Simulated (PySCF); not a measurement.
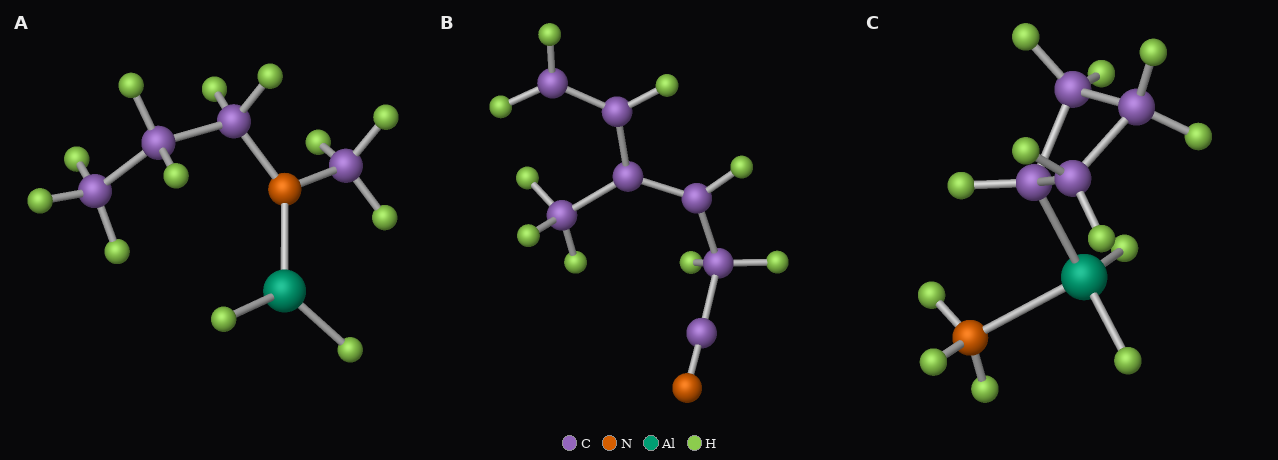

Source: calculation with PySCF.

```xyz
18
charge 0, multiplicity 1
C     2.0076    0.2030   -0.8510
C     1.4686   -0.5520    0.3545
C     0.0188   -0.9962    0.2276
N    -0.9574    0.0724    0.2110
C    -2.2662   -0.4136   -0.1653
Al   -0.7614    1.7907    0.6759
H     3.0773    0.4319   -0.7324
H     1.8890   -0.3880   -1.7732
H     1.4925    1.1635   -1.0098
H     1.5916    0.0555    1.2686
H     2.0775   -1.4566    0.5163
H    -0.0825   -1.5894   -0.7058
H    -0.2143   -1.7055    1.0492
H    -2.2601   -0.8629   -1.1780
H    -2.6329   -1.1950    0.5298
H    -3.0061    0.4015   -0.1666
H    -2.0693    2.6806    0.5341
H     0.6195    2.3666    1.2031
```

**Which picture belongs to the input above?**

A. The file holds C4H12AlN, `CCC[N](C)[AlH2]`.

Cost: 3 timed runs behind this (inputs of 17 to 18 atoms) took 22 s to 2.1 min of wall time each, on one thread (processor not recorded).
